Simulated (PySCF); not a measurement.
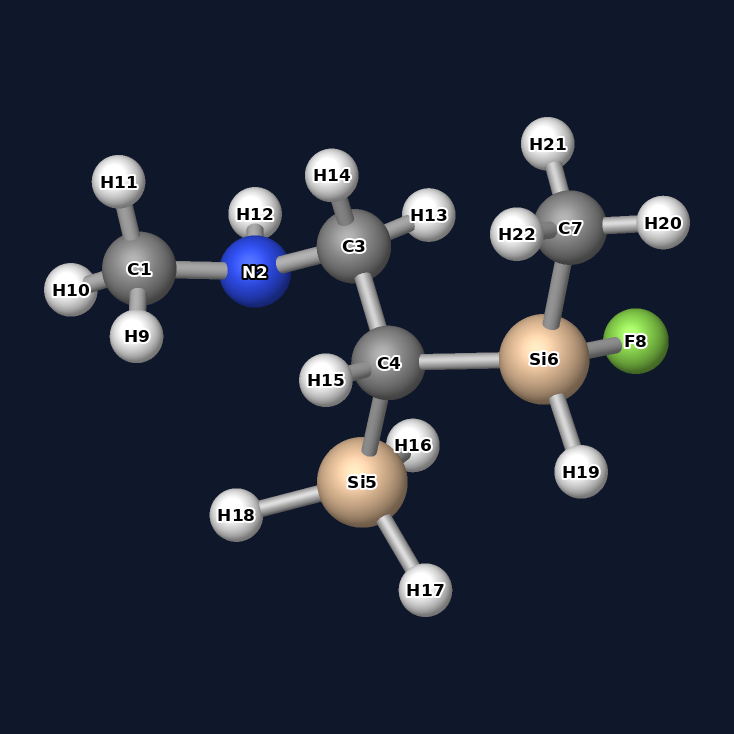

The thickness of each stick grows with its Mayer bond order. Computed geometry: GFN2-xTB optimisation. No frequency run is at hand to confirm it as a minimum. Level of theory: PBE0/pcSseg-1 (PySCF 2.14.0).

List the Mayer bond orders of C1–N2, N2–C3, C3–C4, C4–Si5, C4–Si6, Si6–C7, Si6–F8 (bonds between heavy atoms, one of each equivalent set).

```json
{"bond": "C1–N2", "Mayer order": "0.98", "length (Å)": "1.448"}
{"bond": "N2–C3", "Mayer order": "1.00", "length (Å)": "1.456"}
{"bond": "C3–C4", "Mayer order": "0.99", "length (Å)": "1.527"}
{"bond": "C4–Si5", "Mayer order": "0.84", "length (Å)": "1.916"}
{"bond": "C4–Si6", "Mayer order": "0.88", "length (Å)": "1.891"}
{"bond": "Si6–C7", "Mayer order": "0.94", "length (Å)": "1.897"}
{"bond": "Si6–F8", "Mayer order": "0.90", "length (Å)": "1.623"}
```

The geometry is semi-empirical. Around Si such bond lengths and angles can be off by a tenth of an ångström or more and by several degrees, and values that hang on the shape move with them.

Cost: the PBE0/pcSseg-1 NMR shielding run behind this (22 atoms in its input) took 81 s of wall time on one thread of Arm Neoverse N1, with a peak memory of 1.1 GiB. The host was shared, so the time is rough.
